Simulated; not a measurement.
## Electronic structure of CHFSi2 (charge −1, doublet) in real space

```yaml
atoms:
  - { symbol: C, position_ang: [0.0272, -1.0210, 0.3052] }
  - { symbol: F, position_ang: [0.5162, 1.1798, -1.5744] }
  - { symbol: Si, position_ang: [0.3495, -2.4886, 1.0416] }
  - { symbol: Si, position_ang: [-0.2360, 0.6651, -0.1363] }
  - { symbol: H, position_ang: [-1.6708, 1.0460, -0.4403] }
```

Geometry: B3LYP-D3(BJ)/def2-SVPD.

Computed with isolated molecule in a Gaussian basis; Kohn-Sham density functional theory, functional PBE0.

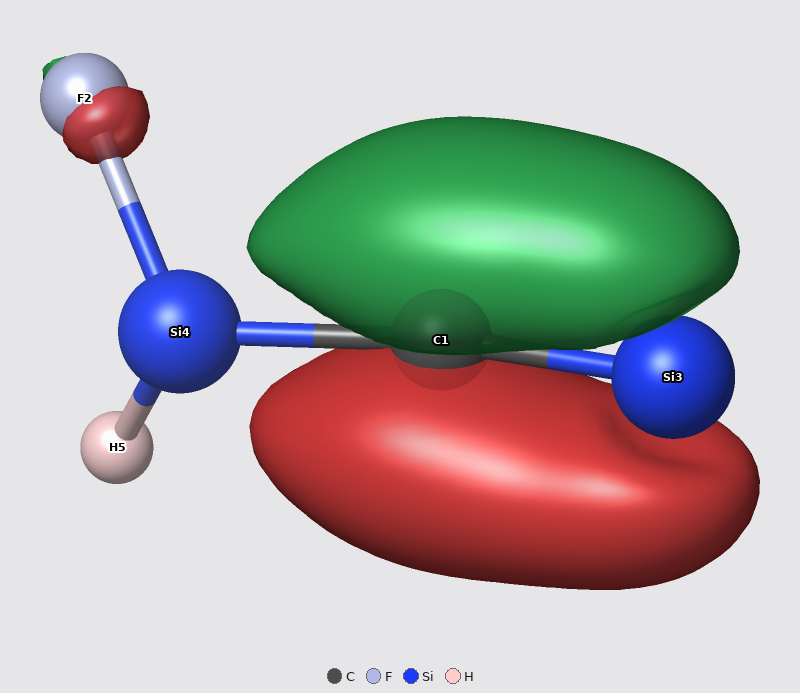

Figure 1. The HOMO (β) at ±0.15 Å⁻³ᐟ² (green and red are the two phases), seen at a tilt.

Q: What is the character of this orbital?

A: By Hirshfeld shares it lies mainly on C1 (about 50 %), Si3 (about 35 %) and Si4 (about 10 %); π-bonding across C1–Si3. Its energy is −1.70 eV.

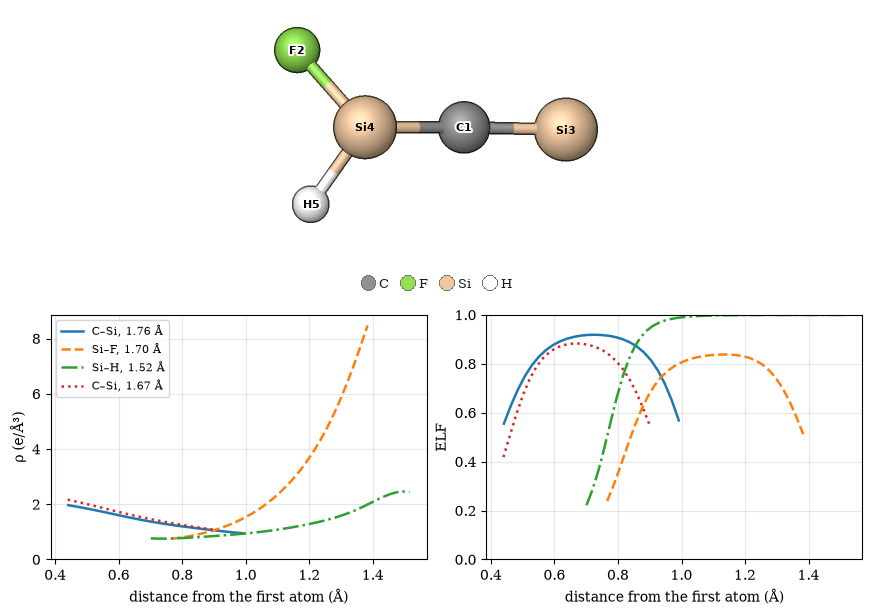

Figure 2. Electron density and ELF along straight lines between neighbouring atoms. The curves leave out the atomic cores. The structure is drawn too.

Q: What can be read from the curves?

A: C–Si (1.76 Å): the density is about 1.1 e/Å³ at the midpoint; the ELF peaks at about 0.90 between the atoms, as expected for localised, covalent bonding.
Si–F (1.70 Å): ρ at the midpoint is about 0.91 e/Å³; the ELF peaks at about 0.85 in the valence shell of F, 0.6 Å from its nucleus, and is about 0.55 at the midpoint.
Si–H (1.52 Å): the density is about 0.76 e/Å³ at the midpoint; the ELF climbs to about 1 towards the hydrogen, as it does in any bond to H.
C–Si (1.67 Å): the density is about 1.2 e/Å³ at the midpoint; the ELF peaks at about 0.90 between the atoms (localised, covalent bonding).

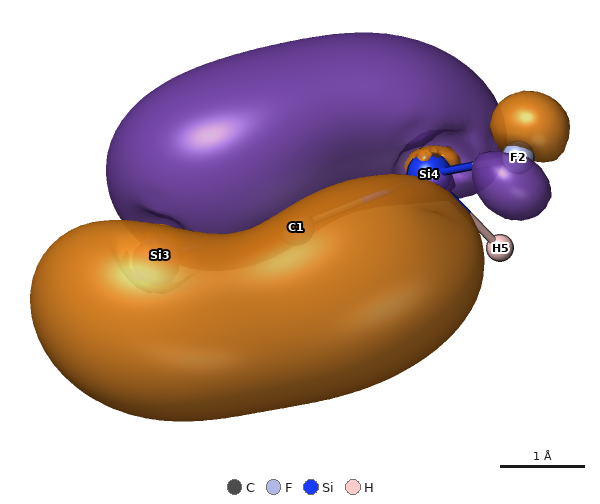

Figure 3. The HOMO−1 (β) at ±0.06 Å⁻³ᐟ² (orange and purple are the two phases), seen at an oblique angle.

Q: Describe this orbital and give its energy.

A: By Hirshfeld shares it lies mainly on C1 (about 50 %), Si3 (about 30 %) and Si4 (about 20 %). Its energy is −1.90 eV.

The run behind this (5 atoms in its input) needed 4.5 s of wall time on 2 threads of Intel Xeon 6975P-C (Granite Rapids). The command was `dft run input.yaml --threads 2 --pin off --max-ram 4350MiB --events-out events.jsonl --progress --plain --runs-dir runs`. The host was shared, and the program was a development build.
